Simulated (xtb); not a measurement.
# Run report: SiBr2Cl, energy and gradient calculation

- system: SiBr2Cl, multiplicity 2, SMILES Cl[Si](Br)Br
- method: GFN-FF (xtb 6.7.1)

The geometry was optimised with GFN2-xTB.

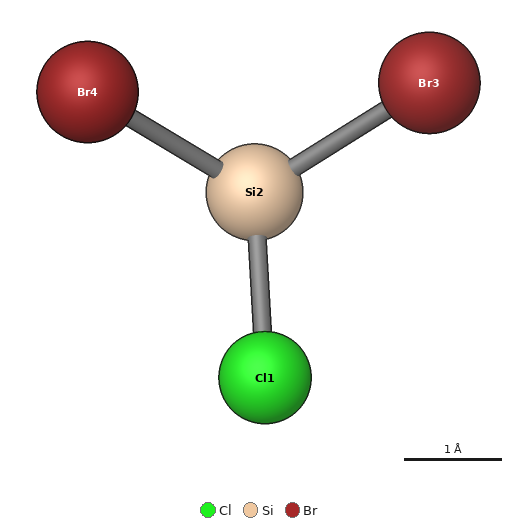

Figure 1. The structure as given in the input (ball-and-stick view, seen on its broad side; atoms are numbered from 1 in the order of the input).

Input (struc.tmol)
```
$coord
      1.095519587873      1.742652519798      3.116230189101  cl
     -0.747643685042     -0.446222919534      0.586733505531  si
      1.879423337794     -3.285923815640     -1.088525711485  br
     -2.122230468095      1.875543730060     -2.652612340589  br
$end
```

Machine: 1 thread of Intel Xeon (Granite Rapids), 96 GiB of memory available, shared host.

Run as:
```bash
xtb --uhf 1 --gff --grad -- struc.tmol | tee out.txt
```

Log
```
* xtb version 6.7.1
   ID    Z sym.   atoms
    1   17 cl     1
    2   14 si     2
    3   35 br     3, 4

           -------------------------------------------------
          |                Calculation Setup                |
           -------------------------------------------------

          program call               : xtb --uhf 1 --gff --grad -- struc.tmol
          coordinate file            : struc.tmol
          omp threads                :                     1

          ==================== Thresholds ====================
          CN  :   150.00000
          rep :   500.00000
          disp:  2500.00000
          HB1 :   250.00000
          HB2 :   450.00000

          Pauling EN used:
          Z :14  EN :  1.90
          Z :17  EN :  3.16
          Z :35  EN :  2.96
          electric field strengths (au): 0.000

           -------------------------------------------------
          |           Force Field Initialization            |
           -------------------------------------------------

          distances ...
          ----------------------------------------
          generating topology and atomic info file ...
          pair mat ...
          computing topology distances matrix with Floyd-Warshall algo ...
          making topology EEQ charges ...
          #fragments for EEQ constrain: 1
          ----------------------------------------
          generating topology and atomic info file ...
          pair mat ...
          computing topology distances matrix with Floyd-Warshall algo ...
          making topology EEQ charges ...
          #fragments for EEQ constrain: 1
          rings ...
          # BATM   0
          # H in HB   0

  atom   neighbors  erfCN metchar sp-hybrid imet pi  qest     coordinates
    1  cl      1    0.99   0.00         0    0    0  -0.114    1.095520    1.742653    3.116230
    2  si      3    2.78   0.01         3    0    0   0.207   -0.747644   -0.446223    0.586734
    3  br      1    1.02   0.00         0    0    0  -0.047    1.879423   -3.285924   -1.088526
    4  br      1    1.01   0.00         0    0    0  -0.047   -2.122230    1.875544   -2.652612

          #atoms :   4
          #bonds :   3
          #angl  :   3
          #tors  :   0
          #nmol  :   1
          #optfrag :   1
           -------------------------------------------------
          |                   G F N - F F                   |
          |          A general generic force-field          |
          |                  Version 1.0.3                  |
           -------------------------------------------------
          Number of HB bonds (bound hydrogen)     0
          Number of HB bonds (unbound hydrogen)   0
          Number of XB bonds                      0

 E+G (total)                   0 d,  0 h,  0 min,  0.000 sec
 distance/D3 list               ...        0 min,  0.000 sec (  1.531%)
 non bonded repulsion           ...        0 min,  0.000 sec ( 19.828%)
 dCN                            ...        0 min,  0.000 sec (  2.746%)
 EEQ energy and q               ...        0 min,  0.000 sec (  9.066%)
 D3                             ...        0 min,  0.000 sec ( 15.233%)
 EEQ gradient                   ...        0 min,  0.000 sec (  8.863%)
 bonds                          ...        0 min,  0.000 sec (  9.390%)
 bend and torsion               ...        0 min,  0.000 sec (  5.978%)
 bonded ATM                     ...        0 min,  0.000 sec (  0.881%)
 HB/XB (incl list setup)        ...        0 min,  0.000 sec ( 15.811%)

         :::::::::::::::::::::::::::::::::::::::::::::::::::::
         ::                     SUMMARY                     ::
         :::::::::::::::::::::::::::::::::::::::::::::::::::::
         :: total energy              -0.167209880997 Eh    ::
         :: gradient norm              0.035554359566 Eh/a0 ::
         ::.................................................::
         :: bond energy               -0.191930932596 Eh    ::
         :: angle energy               0.011211417720 Eh    ::
         :: torsion energy             0.000000000000 Eh    ::
         :: repulsion energy           0.025499320865 Eh    ::
         :: electrostat energy        -0.008686458287 Eh    ::
         :: dispersion energy         -0.003303228699 Eh    ::
         :: HB energy                  0.000000000000 Eh    ::
         :: XB energy                  0.000000000000 Eh    ::
         :: bonded atm energy          0.000000000000 Eh    ::
         :: external energy            0.000000000000 Eh    ::
         :: add. restraining           0.000000000000 Eh    ::
         :: total charge              -0.000000000000 e     ::
         :::::::::::::::::::::::::::::::::::::::::::::::::::::

           -------------------------------------------------
          |                Property Printout                |
           -------------------------------------------------

molecular dipole:
                 x           y           z       tot (Debye)
 q only:       -0.318      -0.271      -0.083       1.083

           -------------------------------------------------
          | TOTAL ENERGY               -0.167209880997 Eh   |
          | GRADIENT NORM               0.035554359566 Eh/α |
           -------------------------------------------------
########################################################################
[WARNING] Runtime exception occurred
-1- gfnff_setup: Could not read topology file.
########################################################################

------------------------------------------------------------------------
------------------------------------------------------------------------
 total:
 *  cpu-time:     0 d,  0 h,  0 min,  0.002 sec
 * ratio c/w:     0.999 speedup
 SCF:
 *  cpu-time:     0 d,  0 h,  0 min,  0.000 sec
 * ratio c/w:     0.998 speedup
```

Standard error
```
normal termination of xtb
```

Results in brief

```json
{"quantity": "outcome", "value": "converged"}
{"quantity": "total energy", "value": "−0.167210 hartree"}
{"quantity": "dispersion energy", "value": "−0.003303 hartree"}
{"quantity": "largest force", "value": "1.512 eV/Å"}
{"quantity": "dipole moment", "value": "1.08 D"}
{"quantity": "peak memory", "value": "0.068 GiB"}
```
